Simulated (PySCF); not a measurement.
## Electronic structure of C₆H₈NOSi (SMILES [H]/N=C\c1ccc([SiH]C)o1) (doublet) in real space

```yaml
atoms:
  - { symbol: C, position_ang: [-3.5646, -0.2131, 0.1325] }
  - { symbol: Si, position_ang: [-1.9439, -1.1493, 0.4055] }
  - { symbol: C, position_ang: [-0.3909, -0.2490, 0.0658] }
  - { symbol: C, position_ang: [-0.0963, 0.8688, -0.7083] }
  - { symbol: C, position_ang: [1.2884, 1.0083, -0.7086] }
  - { symbol: C, position_ang: [1.7986, -0.0355, 0.0490] }
  - { symbol: C, position_ang: [3.1431, -0.3980, 0.3906] }
  - { symbol: N, position_ang: [4.2223, 0.1890, 0.0647] }
  - { symbol: O, position_ang: [0.7700, -0.7973, 0.5132] }
  - { symbol: H, position_ang: [-3.5101, 0.4222, -0.7471] }
  - { symbol: H, position_ang: [-4.3941, -0.9006, -0.0046] }
  - { symbol: H, position_ang: [-3.8012, 0.4203, 0.9848] }
  - { symbol: H, position_ang: [-1.8967, -2.1597, 1.4480] }
  - { symbol: H, position_ang: [-0.8129, 1.5035, -1.1896] }
  - { symbol: H, position_ang: [1.8578, 1.7720, -1.2003] }
  - { symbol: H, position_ang: [3.2395, -1.2880, 1.0062] }
  - { symbol: H, position_ang: [4.0842, 1.0183, -0.5118] }
```

Geometry: GFN2-xTB.

All numbers below come from UKS B3LYP, pcH-1 on C H N O Si, non-relativistic, mean-field spin-orbit, GIAO in PySCF.

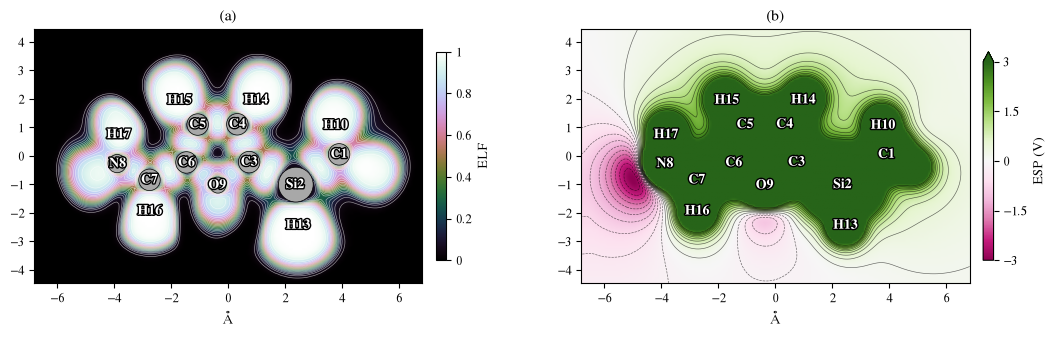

Figure 1. (a) electron localisation function; (b) molecular electrostatic potential on the plane of atoms C3, C4 and H14. Grey discs cover the atomic cores in the ELF map.

> What do the fields say about this system?

The plane passes through C, Si, N, O and H nuclei. C–N (1.27 Å): the ELF peaks at about 0.90 between the atoms (a short, multiple covalent bond). C–O (1.36 Å): the ELF peaks at about 0.90 between the atoms: a shared but strongly polarised pair. C–C (1.39 Å): the ELF peaks at about 0.95 between the atoms, as expected for a covalent bond. C–Si (1.83 Å): the ELF peaks at about 0.95 between the atoms (a shared electron pair). N–H (1.02 Å): the ELF climbs to about 1 towards the hydrogen, as it does in any bond to H: a covalent bond by its length. The ELF also peaks beside O9 and N8, away from the bonds: non-bonding electrons, paired or unpaired. In this plane, outside the dense part of the molecule, the potential is most negative (−3.0 V) near N8.

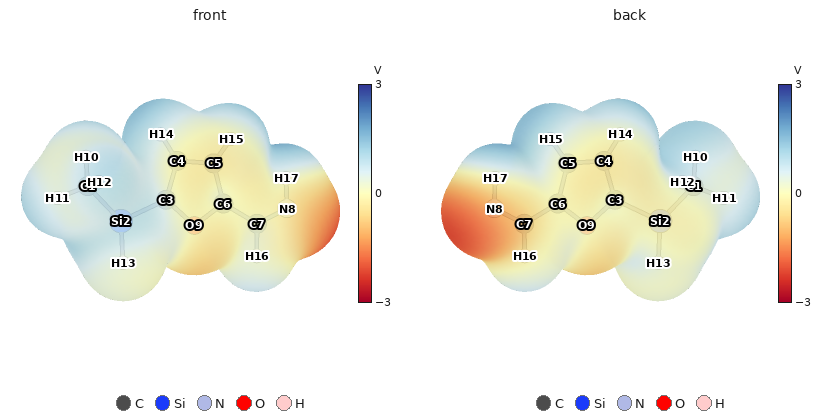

Figure 2. The molecular electrostatic potential painted on the density surface at 0.002 e/bohr³, seen from the front and from behind; red is negative and blue positive.

> Describe the electrostatic potential map.

The most negative region (about −2.1 V) lies over N8, the most positive (about +1.5 V) over H15 and H17. N8 is a likely acceptor of a hydrogen bond.

The PySCF run behind this (17 atoms in its input) took 2.3 min on one thread of Arm Neoverse V2, with a peak memory of 1.1 GiB. The host was shared with other jobs.
